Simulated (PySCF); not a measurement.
# CHP (methylidynephosphane) at 4 levels

Wanted: a comparison of 4 runs (SVWN5/ANO-RCC-MB, SVWN5/ANO-RCC-VDZ, SVWN5/ANO-RCC-VDZP, SVWN5/ANO-RCC-VTZP) of CHP (methylidynephosphane). Input form: a Python script.

Program for the calculation: PySCF 2.14.0.

### 1 Starting point

The species is CHP (3 atoms), meant as a singlet with charge 0. As SMILES, `C#P`. Geometry: relaxed at GFN2-xTB.

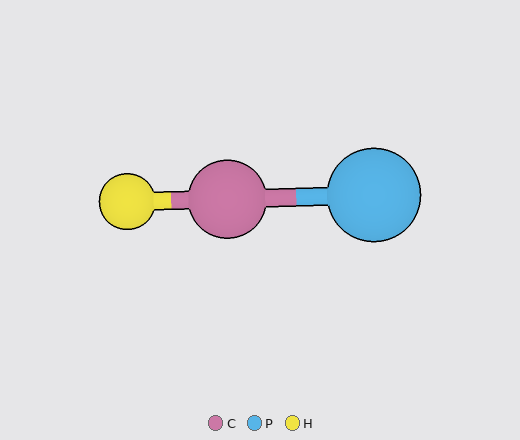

Viewed from a chosen angle; carbon pink, phosphorus blue, hydrogen yellow.

### 2 The polarisability at SVWN5/ANO-RCC-MB (sfX2C) (run 1)

mol.xyz

```xyz
3
CHP
C     -0.137100     0.059840    -0.066440
P      1.149220    -0.512680     0.574210
H     -1.012120     0.452840    -0.507770
```

job.py

```python
import numpy
from pyscf import gto, dft
from pyscf.prop.polarizability import rks

mol = gto.Mole()
mol.atom = 'mol.xyz'
mol.max_memory = 1860
mol.verbose = 3
mol.basis = 'ano-rcc-mb'
mol.build()

calc0 = dft.RKS(mol, xc='svwn')
calc0 = calc0.x2c()
calc0.grids.level = 4
calc0.conv_tol = 1e-10
calc0.kernel()
if not calc0.converged:
    calc0 = calc0.newton().run(calc0.mo_coeff, calc0.mo_occ)

energy = calc0.e_tot
print('Final energy', energy)
pol = rks.Polarizability(calc0)
alpha = pol.polarizability()
print('isotropic polarizability %.4f bohr^3' % (numpy.trace(alpha) / 3))
alpha_w = pol.polarizability_with_freq(freq=0.0774)
```

Run with:

```bash
$ OMP_NUM_THREADS=1 python job.py
```

The log of the run:

```text
converged SCF energy = -379.116095247278
Final energy -379.1160952472778
isotropic polarizability 14.6827 bohr^3
```

It took 6 s on 1 thread of AMD EPYC 9R45 (Zen 5), shared host; peak memory 0.14 GiB.

### 3 The response to a field at SVWN5/ANO-RCC-VDZ (sfX2C) (run 2)

geometry.xyz

```xyz
3
CHP
C     -0.137100     0.059840    -0.066440
P      1.149220    -0.512680     0.574210
H     -1.012120     0.452840    -0.507770
```

run.py

```python
import numpy
from pyscf import gto, dft
from pyscf.prop.polarizability import rks

system = gto.M(
    atom='geometry.xyz',
    max_memory=1860,
    verbose=3,
    basis='ano-rcc-vdz',
    spin=0,
)

myscf = dft.RKS(system, xc='svwn')
myscf = myscf.sfx2c1e()
myscf.grids.level = 4
myscf.conv_tol = 1e-10
myscf.kernel()
if not myscf.converged:
    myscf = myscf.newton().run(myscf.mo_coeff, myscf.mo_occ)

etot = myscf.e_tot
print('E = %.10f Eh' % etot)
pol = rks.Polarizability(myscf)
alpha = pol.polarizability()
print('isotropic polarizability %.4f bohr^3' % (numpy.trace(alpha) / 3))
alpha_w = pol.polarizability_with_freq(freq=0.0774)
```

Run with:

```bash
$ OMP_NUM_THREADS=1 python run.py
```

The log of the run:

```text
converged SCF energy = -379.181319399306
E = -379.1813193993 Eh
isotropic polarizability 24.8103 bohr^3
```

Wall time 11 s (1 thread of AMD EPYC 9R45 (Zen 5), shared host); peak memory 0.15 GiB.

Run 3 isn't shown in full; the table further down has it.

### 4 The response to a field at SVWN5/ANO-RCC-VTZP (sfX2C) (run 4)

input.py

```python
import numpy
from pyscf import gto, dft
from pyscf.prop.polarizability import rks

mol = gto.M(
    atom='''
C   -0.137100   0.059840  -0.066440
P    1.149220  -0.512680   0.574210
H   -1.012120   0.452840  -0.507770
''',
    max_memory=1860,
    verbose=3,
    basis='ano-rcc-vtzp',
)

mf = dft.RKS(mol)
mf.xc = 'svwn'
mf = mf.sfx2c1e()
mf.grids.level = 4
mf.conv_tol = 1e-10
mf.kernel()
if not mf.converged:
    mf = mf.newton().run(mf.mo_coeff, mf.mo_occ)

e_tot = mf.e_tot
print(f'total energy: {e_tot:.8f} hartree')
pol = rks.Polarizability(mf)
alpha = pol.polarizability()
print('isotropic polarizability %.4f bohr^3' % (numpy.trace(alpha) / 3))
alpha_w = pol.polarizability_with_freq(freq=0.0774)
```

Run with:

```bash
$ OMP_NUM_THREADS=1 python input.py
```

The log of the run:

```text
converged SCF energy = -379.230593034737
total energy: -379.23059303 hartree
isotropic polarizability 34.1720 bohr^3
```

Run time: 52 s. Hardware: 1 thread of AMD EPYC 9R45 (Zen 5), shared host; peak memory 0.25 GiB.

### 5 All runs side by side

| run | level | energy (Eh) | dipole moment (D) | HOMO energy (eV) | LUMO energy (eV) | wall time |
| --- | --- | --- | --- | --- | --- | --- |
| 1 | SVWN5/ANO-RCC-MB (sfX2C) | -379.116095 | 0.60 | -8.38 | -3.00 | 6 s |
| 2 | SVWN5/ANO-RCC-VDZ (sfX2C) | -379.181319 | 0.74 | -7.36 | -2.28 | 11 s |
| 3 | SVWN5/ANO-RCC-VDZP (sfX2C) | -379.216944 | 0.48 | -7.06 | -2.37 | 18 s |
| 4 | SVWN5/ANO-RCC-VTZP (sfX2C) | -379.230593 | 0.37 | -7.17 | -2.53 | 52 s |

Convergence of the total energy of singlet CHP with the basis set, against the last point:

| basis set | from the last (mEh) | wall time |
| --- | --- | --- |
| ANO-RCC-MB | +114.498 | 6 s |
| ANO-RCC-VDZ | +49.274 | 11 s |
| ANO-RCC-VDZP | +13.649 | 18 s |
| ANO-RCC-VTZP | +0.000 | 52 s |

Convergence of the dipole moment of singlet CHP with the basis set, against the last point:

| basis set | from the last (D) | wall time |
| --- | --- | --- |
| ANO-RCC-MB | +0.2296 | 6 s |
| ANO-RCC-VDZ | +0.3726 | 11 s |
| ANO-RCC-VDZP | +0.1081 | 18 s |
| ANO-RCC-VTZP | +0.0000 | 52 s |

### 6 Results

```
                                   quantity          value
                        run 4: total energy  -379.23059 Eh
                       run 4: dipole moment         0.37 D
                         run 4: HOMO energy       -7.17 eV
                         run 4: LUMO energy       -2.53 eV
                       run 4: HOMO–LUMO gap        4.64 eV
          run 4: mean static polarisability     34.2 bohr³
run 4: mean polarisability at ω = 0.0774 Eh     35.6 bohr³
```

**Reading.** The dipole moment (its size) runs from 0.37 D (SVWN5/ANO-RCC-VTZP) to 0.74 D (SVWN5/ANO-RCC-VDZ). The HOMO–LUMO gap runs from 4.64 eV (SVWN5/ANO-RCC-VTZP) to 5.38 eV (SVWN5/ANO-RCC-MB). In run 1 the basis is minimal, so the values are rough. All runs together took 86 s, the longest 52 s.
